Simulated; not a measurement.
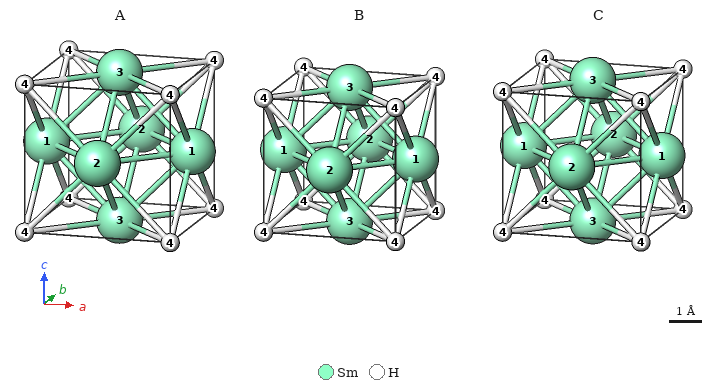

3 geometries from one relaxation of a crystal of Sm₃H (a generated structure, set up in Pm-3m) (coarse preliminary run), in shuffled order. A ball-and-stick model of the cell of the calculation, seen slightly off an axis.

Computed with an electronic-structure code, DFT PBE, scalar-relativistic, plane waves, PAW; 4f electrons in the core of a trivalent norm-conserving potential. Settings: plane-wave cutoff 690 eV; k-point mesh 4 × 4 × 4; occupations gaussian; smearing width 0.1 eV; no spin polarisation; cell and atoms relaxed; force threshold 0.04 eV/Å; at most 70 steps.

### Order the frames from highest to lowest energy.

B, C, A. They are steps 0, 1, 6, at +254 meV per atom, +60.5 meV per atom relative to the last. The energy falls by 254 meV per atom in 4 accepted moves (6 points after the start). All forces vanish by symmetry, so only the cell relaxes. Pressure: 14.92 GPa at the start and 0.08 GPa at the end. At 2 points the geometry stayed and the basis and grid were re-selected for the new cell (energy shift of 5.2 meV per atom at most each time). The atoms keep their places relative to the cell (all moves are under 0.005 Å). Cell: a = b = c 4.309 → 4.757 Å (+10.4 %). Volume +34.6 %. Among the contacts that change: Sm1–Sm2 3.047 → 3.364 Å, Sm1–H4 3.047 → 3.364 Å. The space group stays Pm-3m (No. 221). Cost: 22 s on 1 thread of Arm Neoverse V1 (shared host), peak memory 0.37 GiB.
